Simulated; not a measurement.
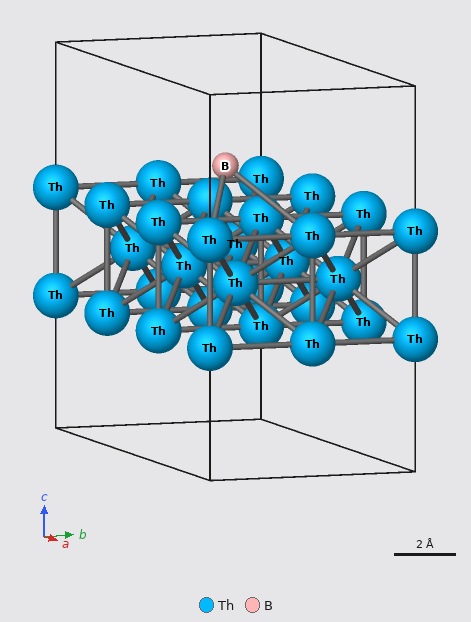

Fig. 1: The starting structure (ball-and-stick view of the cell of the calculation, with the vacuum cut short, seen slightly off an axis). An atom can appear more than once, as a periodic image.

**Th₁₈B: geometry relaxation (part 1 of 2)**

- system: Th₁₈B (slab, 19 atoms in the cell)
- method: DFT PBE, scalar-relativistic, plane waves, PAW, no spin polarisation

The input holds or restrains some coordinates. It belongs to a series of runs on one base structure; here: start relaxed.

Input file:
```yaml
crystal:
  lattice:
    - [15.24, 0.0, 0.0]
    - [0.0, 7.184205, 0.0]
    - [0.0, 0.0, 14.592102]
  atoms:
    - { symbol: Th, position: [0.0, 0.0, 0.0685302] }
    - { symbol: Th, position: [0.3333333, 0.0, 0.0685302] }
    - { symbol: Th, position: [0.6666667, 0.0, 0.0685302] }
    - { symbol: Th, position: [0.0, 0.5, 0.0685302] }
    - { symbol: Th, position: [0.3333333, 0.5, 0.0685302] }
    - { symbol: Th, position: [0.6666667, 0.5, 0.0685302] }
    - { symbol: Th, position: [0.1666667, 0.25, 0.191614] }
    - { symbol: Th, position: [0.5, 0.25, 0.191614] }
    - { symbol: Th, position: [0.8333333, 0.25, 0.191614] }
    - { symbol: Th, position: [0.1666667, 0.75, 0.191614] }
    - { symbol: Th, position: [0.5, 0.75, 0.191614] }
    - { symbol: Th, position: [0.8333333, 0.75, 0.191614] }
    - { symbol: Th, position: [0.0, 0.0, 0.3146978] }
    - { symbol: Th, position: [0.3333333, 0.0, 0.3146978] }
    - { symbol: Th, position: [0.6666667, 0.0, 0.3146978] }
    - { symbol: Th, position: [0.0, 0.5, 0.3146978] }
    - { symbol: Th, position: [0.3333333, 0.5, 0.3146978] }
    - { symbol: Th, position: [0.6666667, 0.5, 0.3146978] }
    - { symbol: B, position: [0.8935426, 0.1555232, 0.4682055] }
basis:
  ecutwfc: 420.0
kpoints:
  mp_grid: { grid: [1, 3, 1] }
hamiltonian:
  xc: pbe
scf:
  occupations: { method: fermi_dirac, width: 0.05 }
  lower_state_search: "off"
relax:
  f_tol: 0.08
  max_steps: 25
  adjacent_minimum: "off"
  constraints: [{ sites: [0, 1, 2, 3, 4, 5] }]
```

Run on 4 threads of Intel Xeon (Granite Rapids), 16 GiB of memory available, shared host.

Command:
```bash
dft run input.yaml --threads 4 --pin off --max-ram 10240MiB --backend cpu --events-out ev --progress --plain --runs-dir out
```

Output:
```
Engine: dft, x86_64-unknown-linux-gnu
Pseudopotentials: kind: paw
Pseudopotential: Th, paw, valence charge 12, recommended cutoff 420 eV (normal), Th.paw
Pseudopotential: B, paw, valence charge 3, recommended cutoff 420 eV (normal), B.paw
Functional definition: PBE
  parameter kappa = 0.804
  parameter beta = 0.06672455060314922
  exchange = pbe_x(kappa = kappa, mu = beta*pi^2/3)
  correlation = pbe_c(beta = beta)
Crystal: 19 atoms, lattice volume = 1597.650 Å³
Basis set: ecut = 420 eV, 31187 PW (Γ), exchange–correlation on 216×100×200 points (8 copies of the dense FFT grid, shifted against one another)
Bands: 132, of which v1, the nominal top of the filled ones, is band 110 counted from 1 (109 counted from 0)
Symmetry: 1 space group operations
Space group: P1 (ITA 1), of the structure as read, at distance tolerance 1.2e-4 Å
k-points: 2 of 3 (time reversal used)
Non-local potential: Th, projectors of the file, l = 0: 3, l = 1: 2, l = 2: 2, l = 3: 3
Non-local potential: B, projectors of the file, l = 0: 2, l = 1: 2, l = 2: 1
PAW form: soft (Blöchl's): semilocal exchange-correlation on the pseudo side does not see the compensation charge
PAW one-centre angular grid: Th, 590 points (default); XC on 64 Gauss nodes
PAW one-centre angular grid: B, 110 points (default); XC on 64 Gauss nodes
Initial density: superposition of atomic densities (neutral atoms: chi_scale 0, normalization atom), corrected by the library's trained network
Initial wavefunctions: pseudopotential atomic-orbital guess
Functional: x = pbe(κ = 0.804, μ = 0.2195149727645171), c = pbe(β = 0.06672455060314922)
SCF iter   1: F=—  HF=-238340.857821 eV  |F-HF|=—  |Δ(HF+E_count)|=         —  Δρ=8.04e-3  dr2=1.15e1  ethr=1.77e-3  ⟨swp⟩=12.5  Hψ=1591  notcnv=0
preconditioner: auto → LDOS  [metal: Δε(μ)=0.035 eV  Ē_g=1.782 eV  σ=0.050 eV  W_gap=0.17  n_scr=200 (ndim 8)  ℏωp=8.0 eV  f_vac=0.429  D(μ)=50.23/eV (n_scr^D=368)  β→1.0]
SCF iter   2: F=—  HF=-238340.549240 eV  |F-HF|=—  |Δ(HF+E_count)|=   3.09e-1  Δρ=3.65e-3  dr2=7.36e-1  ethr=1.77e-3  ⟨swp⟩=4.5  Hψ=381  notcnv=0  defer=1
SCF iter   3: F=—  HF=-238340.536683 eV  |F-HF|=—  |Δ(HF+E_count)|=   1.26e-2  Δρ=1.30e-3  dr2=1.84e-1  ethr=3.36e-4  ⟨swp⟩=5.0  Hψ=463  notcnv=0  defer=2
SCF iter   4: F=—  HF=-238340.530494 eV  |F-HF|=—  |Δ(HF+E_count)|=   6.19e-3  Δρ=4.42e-4  dr2=1.17e-2  ethr=8.39e-5  ⟨swp⟩=4.0  Hψ=573  notcnv=0
SCF iter   5: F=—  HF=-238340.528957 eV  |F-HF|=—  |Δ(HF+E_count)|=   1.54e-3  Δρ=1.88e-4  dr2=1.80e-3  ethr=5.36e-6  ⟨swp⟩=2.0  Hψ=430  notcnv=0
SCF iter   6: F=—  HF=-238340.528954 eV  |F-HF|=—  |Δ(HF+E_count)|=   3.20e-6  Δρ=9.27e-5  dr2=5.69e-4  ethr=8.23e-7  ⟨swp⟩=2.5  Hψ=447  notcnv=0
SCF iter   7: F=-238340.528923 eV  HF=-238340.528963 eV  |F-HF|=4.06e-5  |Δ(HF+E_count)|=   9.16e-6  Δρ=3.25e-5  dr2=7.15e-5  ethr=4.57e-8  ⟨swp⟩=5.0  Hψ=1106  notcnv=0
SCF 1 converged in 7 iterations: F = -238340.528923 eV  dr2 = 7.15e-5
  greatest PAW one-centre occupation: 0.981 electrons in one spin orbital (limit 2), on the Th atom at site 4 (counted from 0), in its partial waves of l = 0
relax step   1: F+E_penalty+E_count = -238340.52892280 eV  Δ(F+E_penalty+E_count) = +0.000e0 eV  max|allowed force component| = 1.854e0 eV/Å  Δτ_max = 0.0000 Å  (7 SCF iters, dr2 threshold 1.00e-4 eV, accepted)
Initial density: handed on by an earlier stage of this run
Initial wavefunctions: those handed on with the density
iter 1 solved again at ethr=7.64e-4 eV; its pass at ethr=3.10e-3 eV (dr2=1.67e0 eV) is discarded
SCF iter   1: F=—  HF=-238341.227288 eV  |F-HF|=—  |Δ(HF+E_count)|=         —  Δρ=4.20e-3  dr2=1.79e0  ethr=7.64e-4  ⟨swp⟩=2.5  Hψ=836  notcnv=0  defer=1
eigensolver tolerance schedule calibrated: the retry pair's looser diagonalisation under-reported the residual by θ = 0.07 (0.11/decade); ethr = c·dr2/N_el runs at the constant in force after the calibration composes with the one it found (an armed cap, an earlier calibration), c = 8.5e-2
preconditioner: auto → LDOS  [metal: Δε(μ)=0.028 eV  Ē_g=1.807 eV  σ=0.050 eV  W_gap=0.14  n_scr=200 (ndim 8)  ℏωp=8.0 eV  f_vac=0.437  D(μ)=48.01/eV (n_scr^D=356)  β→1.0]
SCF iter   2: F=—  HF=-238341.143071 eV  |F-HF|=—  |Δ(HF+E_count)|=   8.42e-2  Δρ=2.28e-3  dr2=3.44e-1  ethr=6.97e-4  ⟨swp⟩=3.5  Hψ=426  notcnv=0
SCF iter   3: F=—  HF=-238341.119562 eV  |F-HF|=—  |Δ(HF+E_count)|=   2.35e-2  Δρ=8.83e-4  dr2=6.95e-2  ethr=1.34e-4  ⟨swp⟩=4.0  Hψ=517  notcnv=0
SCF iter   4: F=—  HF=-238341.113280 eV  |F-HF|=—  |Δ(HF+E_count)|=   6.28e-3  Δρ=3.14e-4  dr2=7.20e-3  ethr=2.70e-5  ⟨swp⟩=2.0  Hψ=388  notcnv=0
SCF iter   5: F=—  HF=-238341.112891 eV  |F-HF|=—  |Δ(HF+E_count)|=   3.89e-4  Δρ=1.16e-4  dr2=7.98e-4  ethr=2.80e-6  ⟨swp⟩=2.0  Hψ=393  notcnv=0
SCF iter   6: F=—  HF=-238341.112879 eV  |F-HF|=—  |Δ(HF+E_count)|=   1.18e-5  Δρ=4.26e-5  dr2=1.07e-4  ethr=3.11e-7  ⟨swp⟩=2.5  Hψ=446  notcnv=0
SCF iter   7: F=-238341.112882 eV  HF=-238341.112891 eV  |F-HF|=8.98e-6  |Δ(HF+E_count)|=   1.20e-5  Δρ=1.69e-5  dr2=1.62e-5  ethr=3.89e-8  ⟨swp⟩=4.0  Hψ=1064  notcnv=0
SCF 2 converged in 7 iterations: F = -238341.112882 eV  dr2 = 1.62e-5
relax step   2: F+E_penalty+E_count = -238341.11288242 eV  Δ(F+E_penalty+E_count) = -5.840e-1 eV  max|allowed force component| = 1.924e0 eV/Å  Δτ_max = 0.1949 Å  (7 SCF iters, dr2 threshold 1.00e-4 eV, accepted)
iter 1 solved again at ethr=9.73e-4 eV; its pass at ethr=3.10e-3 eV (dr2=2.13e0 eV) is discarded
SCF iter   1: F=—  HF=-238341.738334 eV  |F-HF|=—  |Δ(HF+E_count)|=         —  Δρ=4.76e-3  dr2=2.40e0  ethr=9.73e-4  ⟨swp⟩=1.5  Hψ=800  notcnv=0
eigensolver tolerance schedule calibrated: the retry pair's looser diagonalisation under-reported the residual by θ = 0.11 (0.22/decade); ethr = c·dr2/N_el runs at the constant in force after the calibration composes with the one it found (an armed cap, an earlier calibration), c = 2.1e-2
preconditioner: auto → LDOS  [metal: Δε(μ)=0.028 eV  Ē_g=1.819 eV  σ=0.050 eV  W_gap=0.13  n_scr=200 (ndim 8)  ℏωp=8.0 eV  f_vac=0.441  D(μ)=45.93/eV (n_scr^D=324)  β→1.0]
SCF iter   2: F=—  HF=-238341.631974 eV  |F-HF|=—  |Δ(HF+E_count)|=   1.06e-1  Δρ=2.66e-3  dr2=4.92e-1  ethr=2.25e-4  ⟨swp⟩=6.0  Hψ=551  notcnv=0  defer=1
SCF iter   3: F=—  HF=-238341.595122 eV  |F-HF|=—  |Δ(HF+E_count)|=   3.69e-2  Δρ=6.71e-4  dr2=3.58e-2  ethr=4.62e-5  ⟨swp⟩=3.0  Hψ=606  notcnv=0
SCF iter   4: F=—  HF=-238341.591827 eV  |F-HF|=—  |Δ(HF+E_count)|=   3.30e-3  Δρ=2.66e-4  dr2=4.35e-3  ethr=3.37e-6  ⟨swp⟩=2.0  Hψ=464  notcnv=0
SCF iter   5: F=—  HF=-238341.591724 eV  |F-HF|=—  |Δ(HF+E_count)|=   1.03e-4  Δρ=1.04e-4  dr2=6.09e-4  ethr=4.09e-7  ⟨swp⟩=3.0  Hψ=486  notcnv=0
SCF iter   6: F=-238341.591660 eV  HF=-238341.591706 eV  |F-HF|=4.67e-5  |Δ(HF+E_count)|=   1.73e-5  Δρ=3.69e-5  dr2=8.49e-5  ethr=9.41e-9  ⟨swp⟩=4.5  Hψ=1148  notcnv=0
SCF 3 converged in 6 iterations: F = -238341.591660 eV  dr2 = 8.49e-5
relax step   3: F+E_penalty+E_count = -238341.59165958 eV  Δ(F+E_penalty+E_count) = -4.788e-1 eV  max|allowed force component| = 1.794e0 eV/Å  Δτ_max = 0.1909 Å  (6 SCF iters, dr2 threshold 1.00e-4 eV, accepted)
[...]
eigensolver tolerance schedule calibrated: the retry pair's looser diagonalisation under-reported the residual by θ = 0.13 (0.19/decade); ethr = c·dr2/N_el runs at the constant in force after the calibration composes with the one it found (an armed cap, an earlier calibration), c = 2.8e-2
preconditioner: auto → LDOS  [metal: Δε(μ)=0.034 eV  Ē_g=1.822 eV  σ=0.050 eV  W_gap=0.16  n_scr=200 (ndim 8)  ℏωp=8.0 eV  f_vac=0.443  D(μ)=44.16/eV (n_scr^D=304)  β→1.0]
relax step   4: F+E_penalty+E_count = -238341.99246208 eV  Δ(F+E_penalty+E_count) = -4.008e-1 eV  max|allowed force component| = 1.528e0 eV/Å  Δτ_max = 0.1924 Å  (6 SCF iters, dr2 threshold 1.00e-4 eV, accepted)
eigensolver tolerance schedule calibrated: the retry pair's looser diagonalisation under-reported the residual by θ = 0.18 (0.15/decade); ethr = c·dr2/N_el runs at the constant in force after the calibration composes with the one it found (an armed cap, an earlier calibration), c = 4.6e-2
preconditioner: auto → LDOS  [metal: Δε(μ)=0.033 eV  Ē_g=1.828 eV  σ=0.050 eV  W_gap=0.16  n_scr=200 (ndim 8)  ℏωp=8.0 eV  f_vac=0.446  D(μ)=42.98/eV (n_scr^D=292)  β→1.0]
relax step   5: F+E_penalty+E_count = -238342.37898664 eV  Δ(F+E_penalty+E_count) = -3.865e-1 eV  max|allowed force component| = 1.475e0 eV/Å  Δτ_max = 0.1952 Å  (6 SCF iters, dr2 threshold 1.00e-4 eV, accepted)
preconditioner: auto → LDOS  [metal: Δε(μ)=0.024 eV  Ē_g=1.845 eV  σ=0.050 eV  W_gap=0.12  n_scr=200 (ndim 8)  ℏωp=8.0 eV  f_vac=0.447  D(μ)=42.33/eV (n_scr^D=288)  β→1.0]
relax step   6: F+E_penalty+E_count = -238342.76523355 eV  Δ(F+E_penalty+E_count) = -3.862e-1 eV  max|allowed force component| = 1.471e0 eV/Å  Δτ_max = 0.1952 Å  (6 SCF iters, dr2 threshold 1.00e-4 eV, accepted)
preconditioner: auto → LDOS  [metal: Δε(μ)=0.033 eV  Ē_g=1.854 eV  σ=0.050 eV  W_gap=0.16  n_scr=200 (ndim 8)  ℏωp=8.0 eV  f_vac=0.448  D(μ)=41.58/eV (n_scr^D=276)  β→1.0]
  greatest PAW one-centre occupation: 0.981 electrons in one spin orbital (limit 2), on the Th atom at site 5 (counted from 0), in its partial waves of l = 0
relax step   7: F+E_penalty+E_count = -238343.11941353 eV  Δ(F+E_penalty+E_count) = -3.542e-1 eV  max|allowed force component| = 1.392e0 eV/Å  Δτ_max = 0.1948 Å  (6 SCF iters, dr2 threshold 1.00e-4 eV, accepted)
preconditioner: auto → LDOS  [metal: Δε(μ)=0.045 eV  Ē_g=1.861 eV  σ=0.050 eV  W_gap=0.22  n_scr=200 (ndim 8)  ℏωp=8.0 eV  f_vac=0.450  D(μ)=40.11/eV (n_scr^D=270)  β→1.0]
relax step   8: F+E_penalty+E_count = -238343.42398986 eV  Δ(F+E_penalty+E_count) = -3.046e-1 eV  max|allowed force component| = 1.254e0 eV/Å  Δτ_max = 0.1941 Å  (6 SCF iters, dr2 threshold 1.00e-4 eV, accepted)
preconditioner: auto → LDOS  [metal: Δε(μ)=0.049 eV  Ē_g=1.868 eV  σ=0.050 eV  W_gap=0.24  n_scr=200 (ndim 8)  ℏωp=8.0 eV  f_vac=0.451  D(μ)=38.46/eV (n_scr^D=242)  β→1.0]
relax step   9: F+E_penalty+E_count = -238343.68531309 eV  Δ(F+E_penalty+E_count) = -2.613e-1 eV  max|allowed force component| = 1.002e0 eV/Å  Δτ_max = 0.1926 Å  (5 SCF iters, dr2 threshold 1.00e-4 eV, accepted)
preconditioner: auto → LDOS  [metal: Δε(μ)=0.039 eV  Ē_g=1.878 eV  σ=0.050 eV  W_gap=0.19  n_scr=200 (ndim 8)  ℏωp=8.0 eV  f_vac=0.453  D(μ)=36.01/eV (n_scr^D=232)  β→1.0]
relax step  10: F+E_penalty+E_count = -238343.92813595 eV  Δ(F+E_penalty+E_count) = -2.428e-1 eV  max|allowed force component| = 7.418e-1 eV/Å  Δτ_max = 0.2000 Å  (6 SCF iters, dr2 threshold 1.00e-4 eV, accepted)
preconditioner: auto → LDOS  [metal: Δε(μ)=0.011 eV  Ē_g=1.881 eV  σ=0.050 eV  W_gap=0.06  n_scr=200 (ndim 8)  ℏωp=8.0 eV  f_vac=0.454  D(μ)=33.86/eV (n_scr^D=200)  β→1.0]
relax step  11: F+E_penalty+E_count = -238344.16520055 eV  Δ(F+E_penalty+E_count) = -2.371e-1 eV  max|allowed force component| = 4.554e-1 eV/Å  Δτ_max = 0.1967 Å  (6 SCF iters, dr2 threshold 1.00e-4 eV, accepted)
preconditioner: auto → LDOS  [metal: Δε(μ)=0.068 eV  Ē_g=1.901 eV  σ=0.050 eV  W_gap=0.33  n_scr=200 (ndim 8)  ℏωp=8.0 eV  f_vac=0.455  D(μ)=30.01/eV (n_scr^D=160)  β→1.0]
  greatest PAW one-centre occupation: 0.981 electrons in one spin orbital (limit 2), on the Th atom at site 16 (counted from 0), in its partial waves of l = 0
relax step  12: F+E_penalty+E_count = -238344.45355601 eV  Δ(F+E_penalty+E_count) = -2.884e-1 eV  max|allowed force component| = 6.209e-1 eV/Å  Δτ_max = 0.1968 Å  (6 SCF iters, dr2 threshold 7.82e-5 eV, accepted)
preconditioner: auto → LDOS  [metal: Δε(μ)=0.101 eV  Ē_g=1.910 eV  σ=0.050 eV  W_gap=0.46  n_scr=200 (ndim 8)  ℏωp=8.0 eV  f_vac=0.456  D(μ)=28.10/eV (n_scr^D=148)  β→1.0]
relax step  13: F+E_penalty+E_count = -238344.77336378 eV  Δ(F+E_penalty+E_count) = -3.198e-1 eV  max|allowed force component| = 6.375e-1 eV/Å  Δτ_max = 0.1960 Å  (6 SCF iters, dr2 threshold 1.00e-4 eV, accepted)
eigensolver tolerance schedule calibrated: the retry pair's looser diagonalisation under-reported the residual by θ = 0.08 (0.12/decade); ethr = c·dr2/N_el runs at the constant in force after the calibration composes with the one it found (an armed cap, an earlier calibration), c = 7.3e-2
preconditioner: auto → LDOS  [metal: Δε(μ)=0.102 eV  Ē_g=1.927 eV  σ=0.050 eV  W_gap=0.47  n_scr=200 (ndim 8)  ℏωp=8.0 eV  f_vac=0.456  D(μ)=26.19/eV (n_scr^D=124)  β→1.0]
relax step  14: F+E_penalty+E_count = -238345.04545858 eV  Δ(F+E_penalty+E_count) = -2.721e-1 eV  max|allowed force component| = 3.730e-1 eV/Å  Δτ_max = 0.1951 Å  (6 SCF iters, dr2 threshold 1.00e-4 eV, accepted)
preconditioner: auto → LDOS  [insulator: Δε(μ)=0.123 eV  Ē_g=1.928 eV  σ=0.050 eV  W_gap=0.55  n_scr=200 (ndim 8)  ℏωp=8.0 eV  f_vac=0.458  D(μ)=21.62/eV (n_scr^D=102)  ε∞_Penn≈18.4  β→1.0]
relax step  15: F+E_penalty+E_count = -238345.17641590 eV  Δ(F+E_penalty+E_count) = -1.310e-1 eV  max|allowed force component| = 1.181e-1 eV/Å  Δτ_max = 0.2000 Å  (6 SCF iters, dr2 threshold 4.76e-5 eV, accepted)
preconditioner: auto → LDOS  [insulator: Δε(μ)=0.117 eV  Ē_g=1.922 eV  σ=0.050 eV  W_gap=0.53  n_scr=200 (ndim 8)  ℏωp=8.0 eV  f_vac=0.457  D(μ)=22.87/eV (n_scr^D=110)  ε∞_Penn≈18.5  β→1.0]
relax step  16: F+E_penalty+E_count = -238345.18610006 eV  Δ(F+E_penalty+E_count) = -9.684e-3 eV  max|allowed force component| = 6.636e-2 eV/Å  Δτ_max = 0.0401 Å  (8 SCF iters, accepted)
```

The PBE relaxation behind this (19 atoms in its input) took 99 s on 4 threads of Intel Xeon 6975P-C (Granite Rapids). The machine was shared with other jobs. The program was a development build.
